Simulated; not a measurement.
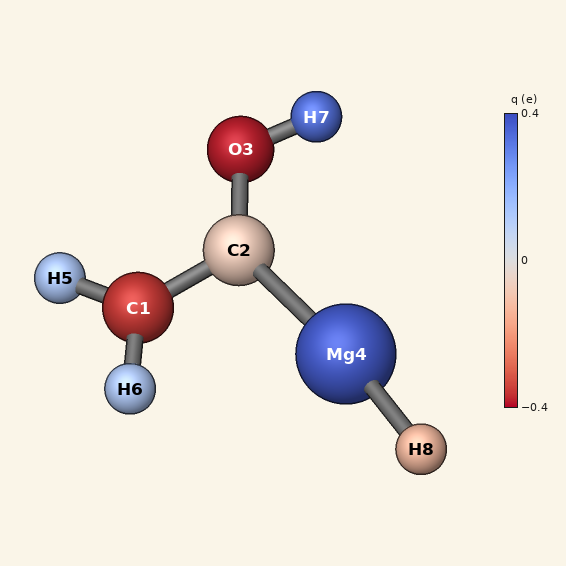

Atoms are coloured by their Mulliken charges. The geometry was computed by an optimisation with PBE0-D4/def2-TZVP. No frequency run is at hand to confirm it as a minimum. Properties computed with RKS PBE0-D4/def2-TZVP.

List the Mulliken charges.

```csv
atom,value (e)
C1,−0.35
C2,−0.07
O3,−0.38
Mg4,0.37
H5,0.12
H6,0.11
H7,0.33
H8,−0.12
```

Mulliken values depend strongly on the basis set and can even reverse the polarity of a bond.

Timing: the PBE0-D4/def2-TZVP run behind this (8 atoms in its input) needed 32 s of wall time on 2 threads of Arm Neoverse V1. The host was shared, and the program was a development build.
